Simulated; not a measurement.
# Al2InSb2As (zincblende [001] superlattice): band gap by G0W0 on PBEsol, part 2 of 3

Aim: the quasiparticle gap of Al2InSb2As (zincblende [001] superlattice), starting from PBEsol.

PBEsol, then G0W0 on it, plane waves, PAW. Known limits of the many-body steps: finite bands, screening cutoff and k mesh; no spin-orbit coupling in G0W0; d shells not analysed; large ε∞ on the G0W0 mesh.

So far. Step 2 (Bands along the symmetry lines): Over mesh and path the gap is 0.568 eV, direct, at k = Γ.

### Step 3. G0W0 on the 4×4×2 mesh

G0W0 replaces the xc potential by a self-energy built once from the orbitals of the start. Levels are corrected in the window of bands that the input names, at points of the mesh.

This step: G0W0 on PBEsol, plane waves, PAW; PAW set soft_1.

input.yaml reads:

```yaml
crystal:
  lattice:
    - [4.3461366241, 0.0, 0.0]
    - [0.0, 4.3295074233, 0.0]
    - [0.0, 0.0, 18.3449029213]
  atoms:
    - { symbol: In, position: [0.0, 0.0, 0.0484018923] }
    - { symbol: As, position: [0.5, 0.0, 0.1303453711] }
    - { symbol: In, position: [0.5, 0.5, 0.2128418106] }
    - { symbol: As, position: [0.0, 0.5, 0.2957213601] }
    - { symbol: Al, position: [0.0, 0.0, 0.3660373664] }
    - { symbol: Sb, position: [0.5, 0.0, 0.4495942021] }
    - { symbol: Al, position: [0.5, 0.5, 0.5336805127] }
    - { symbol: Sb, position: [0.0, 0.5, 0.6176473286] }
    - { symbol: Al, position: [0.0, 0.0, 0.7019290415] }
    - { symbol: Sb, position: [0.5, 0.0, 0.7858660113] }
    - { symbol: Al, position: [0.5, 0.5, 0.8703319099] }
    - { symbol: Sb, position: [0.0, 0.5, 0.9532408047] }
kpoints:
  mp_grid: { grid: [4, 4, 2] }
hamiltonian:
  xc: pbesol
  pseudopotentials: { kind: paw, paw: { folder: soft_1 }, xc_functional: pbe }
scf:
  occupations: { method: fixed }
gw:
  n_empty_bands: 1439
  ecut_chi: 150.0
  qp_bands: [v4, c4]
  qp_kpoints: band_edges
  screening: { model: contour_deformation }
```

The run is started by

```
dft run input.yaml --threads 3 --pin off --max-ram 92160MiB --backend cuda --events-out ev --progress --plain --runs-dir out --devices 1 --max-vram 13GiB
```

Numbers of over 12 decimals in the logs are rounded to 6 here.

What it wrote:

```text
GPUs: using 1 of 1 available (devices: 1).
[...]
GPU FFT provider: cuFFT
GPU libraries: cuBLAS 13.8.2, cuFFT 12.4.0, cuSOLVER 12.3.4
Crystal: 12 atoms, lattice volume = 345.189 Å³
Basis set: ecut = 420 eV, 6761 PW (Γ)
Bands: 77, of which v1, the nominal top of the filled ones, is band 64 counted from 1 (63 counted from 0)
Symmetry: 4 space group operations
[...]
k-points: 18 of 32
[...]
GPU buffer pool allocated for 112500 grid points (all kernels)
[...]
SCF iter   1: F=—  HF=-48410.206325 eV  |F-HF|=—  |Δ(HF+E_count)|=         —  Δρ=2.82e-2  dr2=4.84e0  ethr=3.10e-3  ⟨swp⟩=5.0  Hψ=4702  notcnv=0  defer=172
[...]
SCF iter  10: F=-48409.382961 eV  HF=-48409.382961 eV  |F-HF|=4.30e-8  |Δ(HF+E_count)|=   5.01e-7  Δρ=3.09e-6  dr2=4.74e-8  ethr=7.81e-11  ⟨swp⟩=12.6  Hψ=6041  notcnv=0
SCF 1 converged in 10 iterations: F = -48409.382961 eV  dr2 = 4.74e-8
[...]
NSCF: frozen V_eff on 18 k-points
the band table was solved once the SCF had ended and its energy, with any forces and stress, was formed, with the checks that follow a solve (5274 applications of the Hamiltonian). They found nothing against the state; the energy, forces and stress were not computed again (output.eigenvalues in the input reference)
[...]
G₀W₀ screening: q 1/18
[... further progress lines ...]
SCF converged after 10 iterations
Free energy (F): -48409.382961 eV
[...]
Internal energy: -48409.382961 eV  (E = F + TS)
E sigma→0 (E₀):  -48409.382961 eV
Fermi energy:    6.697307 eV
[...]
--- Band table (eV; the first three rows and the last of 18) ---
  k-point 0: bands = [... 60 lower, 5.9182, 6.5063, 6.5498, 6.6973, 7.2618, 7.6400, 7.9249, 8.0181, ... 9 higher]
  k-point 1: bands = [... 60 lower, 6.1451, 6.2093, 6.3385, 6.5906, 7.6137, 7.7507, 7.9638, 8.1152, ... 9 higher]
  k-point 2: bands = [... 60 lower, 5.8171, 5.8476, 5.9728, 6.3353, 7.8003, 8.1591, 8.3276, 8.6189, ... 9 higher]
  k-point 17: bands = [... 60 lower, 4.1763, 4.1984, 4.2149, 4.2435, 8.1367, 8.1582, 8.3116, 8.3187, ... 9 higher]
--- G₀W₀: contour deformation, 8 samples at zero and on the imaginary axis and 1 off it, 32 q-points, 1439 empty bands' worth ---
  eigenvalues of the whole cell's RPA ε∞ on this k-mesh (on a slab, of 1 + 4πα/V) = 18.3738, 23.8555, 28.9158; static W/v taken at q = 0 is 0.033657
  gw.qp_kpoints: band_edges: 12 of 18 stored k-points solved, in 1 pass; an edge of the gap read off the rows below is read off those points alone
    valence top: of the k-points left out ik 8 came nearest to being solved in a further pass, in band 64 (counted from 1, as in the quasiparticle table): it holds the edge there only if its correction is more favourable than any solved in that band by at least 1.013 eV; those differ by 0.051 eV
    conduction bottom: of the k-points left out ik 11 came nearest to being solved in a further pass, in band 65 (counted from 1, as in the quasiparticle table): it holds the edge there only if its correction is more favourable than any solved in that band by at least 0.894 eV; those differ by 0.153 eV
  `?` marks the rows in doubt; gw_qp.tsv's column doubts and the gw_qp event give each row's grounds
    ik  band        ε_KS         Σx   Σc(E_QP)       V_xc       Z   E_QP_lin       E_QP  E_QP is
     0    61      5.9182   -14.3293     1.0718   -12.7687  0.7422     5.4065     5.4294  root
     0    62      6.5063   -14.6184     0.4580   -13.7176  0.7536     6.0497     6.0635  root
     0    63      6.5498   -15.0206     0.8263   -13.7126  0.7507     6.0476     6.0681  root
     0    64      6.6973   -14.8858     0.7471   -13.6746  0.7526     6.2160     6.2333  root
     0    65      7.2618   -10.4778    -3.4225   -14.0455  0.7633     7.4077     7.4070  root
     0    66      7.6400    -5.9025    -3.7261    -9.6452  0.7615     7.6566     7.6566  root
     0    67      7.9249    -6.1536    -3.7089    -9.8905  0.7600     7.9529     7.9529  root
     0    68      8.0181    -6.7471    -3.7932   -10.5792  0.7598     8.0571     8.0570  root
     1    61      6.1451   -14.7166     0.9960   -13.2296  0.7449     5.6311     5.6541  root
     1    62      6.2093   -15.1189     0.9730   -13.6703  0.7453     5.7139     5.7337  root
     1    63      6.3385   -14.5263     0.8707   -13.1682  0.7492     5.8290     5.8512  root
     1    64      6.5906   -14.6543     0.7595   -13.4376  0.7516     6.1169     6.1334  root
     1    65      7.6137    -6.0942    -3.7163    -9.8402  0.7607     7.6435     7.6435  root
     1    66      7.7507    -7.4232    -3.5221   -10.9514  0.7628     7.7568     7.7568  root
     1    67      7.9638    -8.8089    -3.4453   -12.2781  0.7576     7.9877     7.9877  root
     1    68      8.1152    -6.4429    -3.7797   -10.2701  0.7558     8.1628     8.1627  root
     2    61      5.8171   -14.5374     0.8355   -13.2335  0.7462     5.3305     5.3488  root
     2    62      5.8476   -14.6013     1.1410   -12.9606  0.7413     5.3223     5.3481  root
     2    63      5.9728   -14.4289     0.7719   -13.1949  0.7478     5.4936     5.5107  root
     2    64      6.3353   -14.9545     0.9407   -13.5231  0.7477     5.8218     5.8447  root
     2    65      7.8003    -9.3724    -3.5420   -12.9895  0.7604     7.8755     7.8753  root
     2    66      8.1591    -7.6192    -3.7843   -11.4723  0.7599     8.2281     8.2279  root
     2    67      8.3276    -7.0441    -3.8365   -10.9587  0.7568     8.4060     8.4058  root
     2    68      8.6189    -6.5966    -3.9286   -10.5851  0.7531     8.6789     8.6787  root
     3    61      5.8152   -14.4322     0.8500   -13.1154  0.7461     5.3303     5.3484  root
     3    62      5.9005   -14.3953     0.8191   -13.1116  0.7461     5.4185     5.4360  root
     3    63      6.1114   -15.2164     1.0508   -13.6817  0.7443     5.6061     5.6276  root
     3    64      6.2289   -14.6185     0.9649   -13.1562  0.7471     5.7067     5.7315  root
     3    65      7.8125    -9.3816    -3.5523   -13.0119  0.7601     7.8907     7.8904  root
     3    66      8.3015    -6.2461    -3.8535   -10.1412  0.7575     8.3431     8.3430  root
     3    67      8.3747    -7.0884    -3.8810   -11.0196  0.7589     8.4251     8.4250  root
     3    68      8.6053    -8.1022    -3.9344   -12.1710  0.7541     8.7404     8.7397  root
     4    61      5.6102   -14.4513     1.2542   -12.6816  0.7391     5.0634     5.0946  root ?
     4    62      5.6330   -14.4300     1.2343   -12.6827  0.7392     5.0898     5.1200  root
     4    63      5.6503   -14.4410     1.2326   -12.6957  0.7390     5.1077     5.1376  root
     4    64      5.6955   -14.6049     1.2622   -12.8350  0.7371     5.1592     5.1878  root
     4    65      7.8385    -9.3208    -3.6201   -13.0095  0.7600     7.9072     7.9070  root
     4    66      7.9742    -9.2046    -3.6748   -12.9640  0.7592     8.0590     8.0587  root
     4    67      8.3519    -8.2694    -3.7927   -12.1669  0.7534     8.4571     8.4567  root
     4    68      8.4223    -8.1281    -3.8191   -12.0583  0.7534     8.5337     8.5333  root
     5    61      5.6320   -14.4253     1.2349   -12.6774  0.7390     5.0890     5.1191  root
[...]
12    62      5.6628   -14.4333     1.2310   -12.6883  0.7400     5.1179     5.1488  root ?
[...]
13    62      5.6628   -14.4332     1.2309   -12.6882  0.7399     5.1179     5.1487  root ?
[...]
16    65      7.7767    -5.7450    -3.6145    -9.3513  0.7680     7.7685     7.7685  root
    16    66      7.7913    -5.7457    -3.6154    -9.3522  0.7685     7.7824     7.7824  root
    16    67      8.0534    -7.0512    -3.5967   -10.6718  0.7637     8.0774     8.0773  root
    16    68      8.1226    -6.9468    -3.6187   -10.5948  0.7640     8.1519     8.1519  root
    17    61      4.1763   -14.1935     1.7161   -11.9710  0.7184     3.6409     3.6699  root
    17    62      4.1984   -14.1265     1.7215   -11.8898  0.7177     3.6509     3.6832  root
    17    63      4.2149   -13.9628     1.6903   -11.7645  0.7180     3.6770     3.7070  root
    17    64      4.2435   -13.8831     1.6145   -11.7709  0.7206     3.7190     3.7458  root
    17    65      8.1367    -5.7868    -3.7276    -9.5157  0.7613     8.1381     8.1381  root
    17    66      8.1582    -5.7921    -3.7211    -9.5104  0.7621     8.1554     8.1554  root
    17    67      8.3116    -7.2533    -3.6792   -10.9625  0.7592     8.3416     8.3415  root
    17    68      8.3187    -6.1789    -3.7258    -9.8965  0.7655     8.3104     8.3104  root
```

Elapsed: 4.7 min, on 1 × NVIDIA H100 80GB HBM3 (shared by 6 runs) with 3 threads of AMD EPYC 7R13 (Zen 3), shared host; peak memory 10 GiB; 8.4 min of CPU time.

This step gave:

| Property | Result |
| --- | --- |
| bands summed | 1503 |
| RPA ε∞ on this mesh (eigenvalues) | 18.37, 23.86, 28.92 |
| plane waves in the screening matrix | 1453 |
| q-points in the mesh | 32 |
| G0W0 gap over the corrected points | 1.174 eV |
| k of the valence top | 0, 0, 0 |
| k of the conduction bottom | 0, 0, 0 |
| starting gap on the mesh | 0.5645 eV |
| Z at the valence top | 0.7526 |
| Z at the conduction bottom | 0.7633 |
| least direct G0W0 gap over the corrected points | 1.174 eV |

Over 12 of 18 irreducible mesh points the G0W0 gap is 1.174 eV, direct, at k = Γ. The PBEsol gap of this run on the mesh is 0.565 eV. The two states that bound the G0W0 gap lie that far apart at the start, so the correction of the gap is 1.174 − 0.565 = +0.609 eV. The start of this run differs from the step before in mesh (6×6×2 and 4×4×2). The program marks 3 of the 96 corrected levels as in doubt (Σc rises), neither edge state among them.

Labels follow the order of the start: v1 is the top filled band, c1 the lowest empty one; levels that stay degenerate share a row, the window can cut a multiplet, doubted levels are not marked in this list, bands outside the window were not corrected, and the list may be a part of the corrected levels. Levels before and after the correction, in eV, zero at the valence-band top of each column:

|  | conduction bottom | valence top |
| --- | --- | --- |
| Kohn-Sham | 0.56 | 0.00 |
| G0W0 | 1.17 | 0.00 |

|  | level | occupation | energy (eV) |
| --- | --- | --- | --- |
| Kohn-Sham | Γ v4 | 2 | -0.779 |
| Kohn-Sham | Γ v3 | 2 | -0.191 |
| Kohn-Sham | Γ v2 | 2 | -0.147 |
| Kohn-Sham | Γ v1 | 2 | 0.000 |
| Kohn-Sham | Γ c1 | 0 | 0.565 |
| Kohn-Sham | Γ c2 | 0 | 0.943 |
| Kohn-Sham | Γ c3 | 0 | 1.228 |
| Kohn-Sham | Γ c4 | 0 | 1.321 |
| G0W0 | Γ v4 | 2 | -0.804 |
| G0W0 | Γ v3 | 2 | -0.170 |
| G0W0 | Γ v2 | 2 | -0.165 |
| G0W0 | Γ v1 | 2 | 0.000 |
| G0W0 | Γ c1 | 0 | 1.174 |
| G0W0 | Γ c2 | 0 | 1.423 |
| G0W0 | Γ c3 | 0 | 1.720 |
| G0W0 | Γ c4 | 0 | 1.824 |

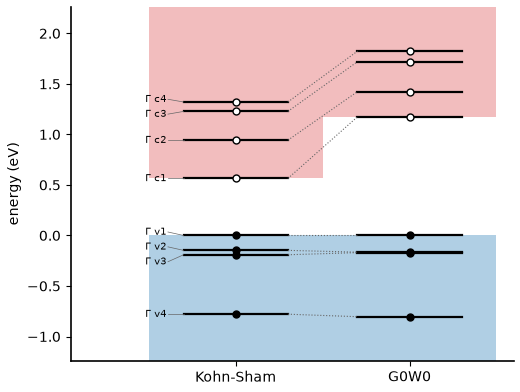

Levels before and after the correction. Shaded: valence and conduction bands. Filled marks are occupied levels, open marks empty ones.

The parts of the quasiparticle energy for the two states that bound the G0W0 gap, in eV on the run's own scale (QP = start + Σx + Σc − Vxc, with Σc at the quasiparticle energy):

| edge | k | band | start | Σx | Σc | Vxc | Z | QP |
| --- | --- | --- | --- | --- | --- | --- | --- | --- |
| valence top | Γ | 64 | 6.697 | −14.886 | 0.747 | −13.675 | 0.753 | 6.233 |
| conduction bottom | Γ | 65 | 7.262 | −10.478 | −3.422 | −14.046 | 0.763 | 7.407 |

(Part 2 of 3 ends here.)

[Paths, hosts, dates, memory and timing lines, banners, echoed tables and standing remarks are left out of the program output.]

[Logs are printed without paths, hosts, clocks, repeated set-up lines and the standing remarks that a program may print on its own settings, such as how far it seeks lower states.]

[Runs of the session that timed out or met a known fault of the program may be left out.]

[Cells called generated may have been cut or substituted from an entry of the Crystallography Open Database or the Materials Project.]

[Hosts, paths, dates, database ids (printed as entryN), source tags and the programs' standing remarks are cut or masked in the printed files.]

[Where an RPA ε∞ is given, it is that of the G0W0 mesh and is not shown converged in it. Names of k-points follow the symmetry that the program found, which can be lower than the space group named. Band edges on a path are those of the sampled points; other points can move an edge, and change direct to indirect where valleys lie close.]

[Hybrid gaps are those of their k-mesh and are not shown converged in it.]
